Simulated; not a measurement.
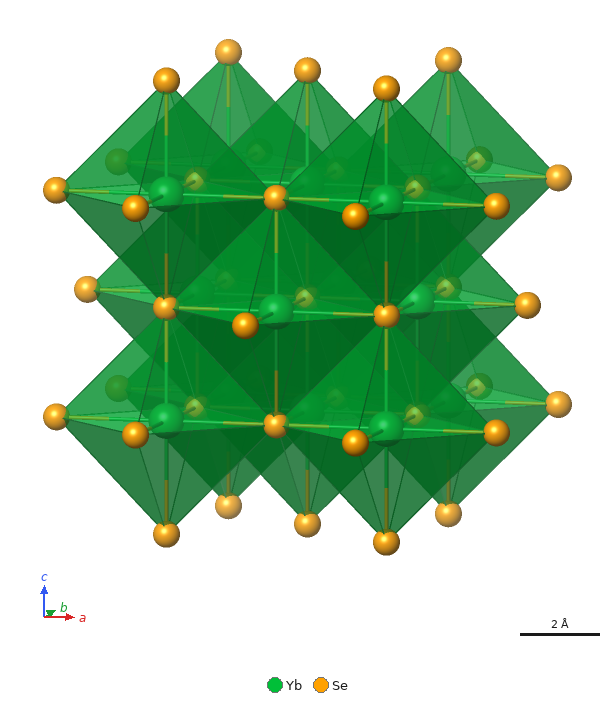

Figure 1. The structure as given in the input (polyhedral view of the cell 4 times as large as that of the calculation, set on its symmetry axes, seen slightly off an axis; polyhedra are completed across the faces of the cell).

**YbSe: single-point calculation**

- system: YbSe (Fm-3m, 2 atoms in the cell)
- method: DFT, r2SCAN, plane waves, PAW

The run did not end well.

Input file
```yaml
crystal:
  lattice:
    - [0.0, 2.9118273108, 2.9118273108]
    - [2.9118273108, 0.0, 2.9118273108]
    - [2.9118273108, 2.9118273108, 0.0]
  atoms:
    - { symbol: Yb, position: [0.0, 0.0, 0.0] }
    - { symbol: Se, position: [0.5, 0.5, 0.5] }
kpoints:
  mp_grid: { grid: [13, 13, 13] }
scf:
  occupations: { method: fermi_dirac, width: 0.05 }
  lower_state_search: full
hamiltonian:
  xc: r2scan
  pseudopotentials: { kind: paw, core: large }
output:
  forces: true
  stress: true
  eigenvalues: true
```

Hardware: 1 thread of Intel Xeon (Sapphire Rapids), 192 GiB of memory available, shared host.

Command:
```bash
dft run input.yaml --threads 1 --pin off --max-ram 3072MiB --backend cpu --events-out ev --progress --plain --runs-dir out
```

Output
```
the run goes by scf.lower_state_search full: where its kind and settings allow, a search for a lower-energy state can add stability tests and further SCF calculations, which can take many times as long as the SCF (see the manual's entry of the key); standard usually adds fewer, off none
Engine: dft, x86_64-unknown-linux-gnu
Pseudopotentials: kind: paw
Pseudopotential: Yb, paw, valence charge 24, recommended cutoff 500 eV (meta_gga), Yb.paw
Pseudopotential: Se, paw, valence charge 6, recommended cutoff 500 eV (meta_gga), Se.paw#standard-large-core
Functional definition: r2SCAN
  parameter k0 = 0.174
  parameter k1 = 0.065
  parameter a1 = 4.9479
  exchange = r2scan_x(k0 = k0, k1 = k1, a1 = a1)
  correlation = r2scan_c
Crystal: 2 atoms, lattice volume = 49.377 Å³
Basis set: ecut = 500 eV, 1243 PW (Γ), exchange–correlation on 128×128×128 points (64 copies of the dense FFT grid, shifted against one another)
Bands: 19, of which v1, the nominal top of the filled ones, is band 15 counted from 1 (14 counted from 0)
Symmetry: 48 space group operations
Space group: Fm-3m (ITA 225), of the structure as read, at distance tolerance 3.7e-5 Å
k-points: 84 of 2197
Non-local potential: Yb, projectors of the file, l = 0: 3, l = 1: 2, l = 2: 2, l = 3: 3
Non-local potential: Se, projectors of the file, l = 0: 2, l = 1: 2, l = 2: 2
PAW form: soft (Blöchl's): semilocal exchange-correlation on the pseudo side does not see the compensation charge
PAW frozen core: Yb, regenerated for the run's functional (the file was generated under x = pbe(κ = 0.804, μ = 0.2195149727645171), c = pbe(β = 0.06672455060314922))
PAW frozen core: Se, regenerated for the run's functional (the file was generated under x = pbe(κ = 0.804, μ = 0.2195149727645171), c = pbe(β = 0.06672455060314922))
PAW one-centre angular grid: Yb, 2702 points (default); XC on 160 Gauss nodes
PAW one-centre angular grid: Se, 302 points (default); XC on 160 Gauss nodes
Initial density: superposition of atomic densities (chi_scale 0.1, normalization cell)
Initial wavefunctions: pseudopotential atomic-orbital guess
Functional: x = r2scan, c = r2scan; τ floored in thin density (d = 2e-4 eV/Å³)
SCF iter   1: F=-16396.583171 eV  HF=-16397.749375 eV  |F-HF|=1.17e0  |Δ(HF+E_count)|=         —  Δρ=4.97e-2  dr2=1.17e0  dr2_τ=2.23e-2  ethr=3.10e-3  ⟨swp⟩=5.2  Hψ=8279  notcnv=0
preconditioner: auto → none  [insulator: Δε(μ)=0.285 eV  Ē_g=11.454 eV  σ=0.050 eV  W_gap=0.78  n_scr=14 (ndim 8)  ℏωp=28.0 eV  f_vac=0.000  D(μ)=0.04/eV (n_scr^D=0)  ε∞_Penn≈7.0]
SCF iter   2: F=-16361.649679 eV  HF=-16399.497713 eV  |F-HF|=3.78e1  |Δ(HF+E_count)|=    1.75e0  Δρ=2.46e-1  dr2=2.53e1  dr2_τ=4.27e-2  ethr=3.10e-3  ⟨swp⟩=6.0  Hψ=15270  notcnv=0  defer=1  recentre
automatic band count: the SCF goes on with 23 bands, as 19 were too few: the levels above may hold too much charge
SCF iter   3: F=-16396.667081 eV  HF=-16397.759867 eV  |F-HF|=1.09e0  |Δ(HF+E_count)|=    1.74e0  Δρ=4.61e-2  dr2=9.34e-1  dr2_τ=1.13e-2  ethr=3.10e-3  ⟨swp⟩=3.8  Hψ=5709  notcnv=0  defer=143
SCF iter   4: F=-16397.222861 eV  HF=-16397.672182 eV  |F-HF|=4.49e-1  |Δ(HF+E_count)|=   8.77e-2  Δρ=3.27e-2  dr2=4.93e-1  dr2_τ=5.32e-3  ethr=3.10e-3  ⟨swp⟩=2.0  Hψ=3116  notcnv=0  defer=172
SCF iter   5: F=-16397.600390 eV  HF=-16397.624508 eV  |F-HF|=2.41e-2  |Δ(HF+E_count)|=   4.77e-2  Δρ=9.34e-3  dr2=3.54e-2  dr2_τ=1.48e-3  ethr=1.64e-3  ⟨swp⟩=2.7  Hψ=4356  notcnv=0  defer=189
SCF iter   6: F=-16397.541709 eV  HF=-16397.640387 eV  |F-HF|=9.87e-2  |Δ(HF+E_count)|=   1.59e-2  Δρ=1.51e-2  dr2=9.75e-2  dr2_τ=2.69e-4  ethr=1.18e-4  ⟨swp⟩=2.1  Hψ=3602  notcnv=0  defer=189
SCF iter   7: F=-16397.530000 eV  HF=-16397.639960 eV  |F-HF|=1.10e-1  |Δ(HF+E_count)|=   4.26e-4  Δρ=1.46e-2  dr2=8.86e-2  dr2_τ=8.94e-5  ethr=1.18e-4  ⟨swp⟩=1.8  Hψ=2164  notcnv=0  defer=189
SCF iter   8: F=-16397.620161 eV  HF=-16397.630046 eV  |F-HF|=9.89e-3  |Δ(HF+E_count)|=   9.91e-3  Δρ=4.57e-3  dr2=8.98e-3  dr2_τ=3.61e-6  ethr=1.18e-4  ⟨swp⟩=2.7  Hψ=3195  notcnv=0  defer=189
SCF iter   9: F=-16397.628127 eV  HF=-16397.629059 eV  |F-HF|=9.32e-4  |Δ(HF+E_count)|=   9.87e-4  Δρ=1.35e-3  dr2=7.60e-4  dr2_τ=3.98e-7  ethr=2.99e-5  ⟨swp⟩=1.3  Hψ=2969  notcnv=0  defer=189
SCF iter  10: F=-16397.628956 eV  HF=-16397.628956 eV  |F-HF|=3.20e-7  |Δ(HF+E_count)|=   1.03e-4  Δρ=3.70e-5  dr2=4.58e-7  dr2_τ=1.35e-7  ethr=2.53e-6  ⟨swp⟩=2.4  Hψ=3257  notcnv=0  defer=189
SCF iter  11: F=-16397.628956 eV  HF=-16397.628956 eV  |F-HF|=5.34e-7  |Δ(HF+E_count)|=   1.24e-7  Δρ=2.94e-5  dr2=3.61e-7  dr2_τ=3.72e-10  ethr=3.33e-10  ⟨swp⟩=13.2  Hψ=13081  notcnv=0
SCF iter  12: F=-16397.628956 eV  HF=-16397.628956 eV  |F-HF|=1.53e-10  |Δ(HF+E_count)|=   5.69e-8  Δρ=2.85e-7  dr2=2.47e-11  dr2_τ=1.16e-11  ethr=3.33e-10  ⟨swp⟩=4.0  Hψ=7588  notcnv=0
SCF 1 converged in 12 iterations: F = -16397.628956 eV  dr2 = 2.47e-11
  greatest PAW one-centre occupation: 0.996 electrons in one spin orbital (limit 2), on the Yb atom at site 0 (counted from 0), in its partial waves of l = 0
Bands: 23, of which v1, the nominal top of the filled ones, is band 15 counted from 1 (14 counted from 0)
Symmetry: 1 space group operations
k-points: 1099 of 2197 (time reversal used)
Initial density: read from a saved state, or passed on in memory by an earlier SCF of this step, an earlier step, the calling program or the single point that the run made first
iter 1 solved again at ethr=1.79e-7 eV; its pass at ethr=3.10e-3 eV (dr2=5.37e-5 eV) is discarded
SCF iter   1: F=-16397.628956 eV  HF=-16397.628956 eV  |F-HF|=1.16e-9  |Δ(HF+E_count)|=         —  Δρ=1.34e-6  dr2=4.59e-10  dr2_τ=2.35e-10  ethr=1.79e-7  ⟨swp⟩=4.7  Hψ=217844  notcnv=0
eigensolver tolerance schedule: the retry pair's looser diagonalisation over-reported the residual by 116944.80 of it (diagonalisation noise at an unbounded share of the residual, at the tolerance the schedule requests for it); recorded, not acted on — ethr = c·dr2/N_el stays at c = 1.0e-1
preconditioner: auto → Kerker (q_TF=auto, 2.511 Å⁻¹)  [metal: Δε(μ)=0.106 eV  Ē_g=12.969 eV  σ=0.050 eV  W_gap=0.43  n_scr=14 (ndim 8)  ℏωp=28.0 eV  f_vac=0.000  D(μ)=0.89/eV (n_scr^D=0)]
```

What the run reported

| quantity | value |
| --- | --- |
| outcome | stopped at the time limit |
| space group (tolerance 0.01 Å) | Fm-3m (225) |
| wall time | 2.2 min |
| peak memory | 1.7 GiB |

Settings chosen away from the usual ones: scf.lower_state_search = "full". The run was cut off by its time limit, so the output is incomplete.
